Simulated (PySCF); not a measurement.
**Single-point calculation of CH₄OZn**

The run: single-point calculation of CH₄OZn, SMILES [CH3][Zn][OH]. Method and program: HF/STO-3G, RHF (PySCF 2.14.0).

The geometry was optimised with PBE0-D4/def2-TZVP.

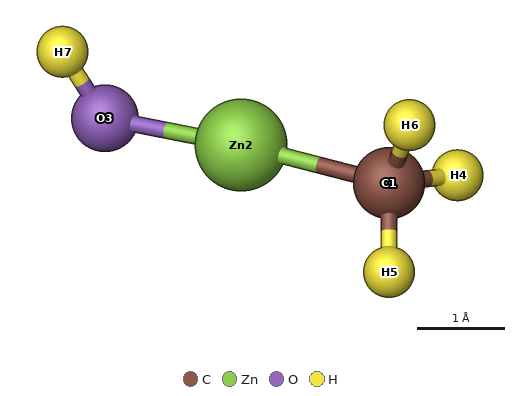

**Figure 1.** The input geometry (ball-and-stick view, seen at a tilt; atoms are numbered from 1 in the order of the input). Sticks mark near contacts. Bond lengths as drawn: C–H 1.09 Å, C–Zn 1.92 Å, H–O 0.96 Å and O–Zn 1.78 Å.

## The input (calc.py)
```python
from pyscf import gto, scf

mol = gto.Mole()
mol.atom = 'input.xyz'
mol.basis = 'sto-3g'
mol.verbose = 3
mol.max_memory = 1860
mol.spin = 0
mol.charge = 0
mol.build()

mf = scf.RHF(mol)
mf.conv_tol = 1e-10
mf.kernel()
if not mf.converged:
    mf = mf.newton().run(mf.mo_coeff, mf.mo_occ)

energy = mf.e_tot
print('E(%s) = %.9f' % ('HF', energy))
```

## File input.xyz
```
7
CH4OZn
C     -0.968904     0.658856    -0.347958
Zn     0.580285    -0.407725     0.037684
O      2.030718    -1.411757     0.273888
H     -1.750937     0.050228    -0.806186
H     -0.715834     1.469053    -1.034710
H     -1.370053     1.099201     0.567148
H      2.311700    -1.565068     1.176605
```

Run on 1 thread of Intel Xeon @ 2.70GHz, 189 GiB of memory available, shared host.

Launch command:
```bash
OMP_NUM_THREADS=1 python calc.py
```

## The program's output
```
converged SCF energy = -1870.80496989382
E(HF) = -1870.804969894
```

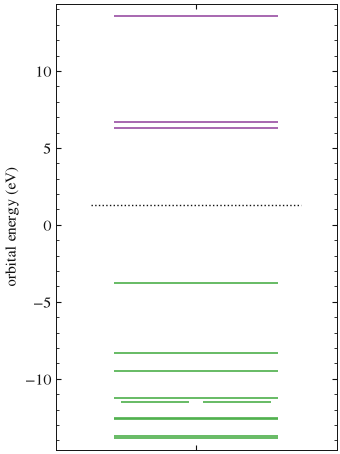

**Figure 2.** Orbital energies near the frontier; the dotted line parts filled from empty levels, and levels within 0.02 eV of each other stand side by side. Highest filled −3.74 eV, lowest empty 6.30 eV, 10.04 eV apart.

## Results in brief

- outcome: converged
- total energy: −1870.804970 hartree
- basis functions: 32
- HOMO: −3.74 eV
- LUMO: 6.30 eV
- dipole moment: 0.81 D
- wall time: 1.1 s
- peak memory: 0.11 GiB
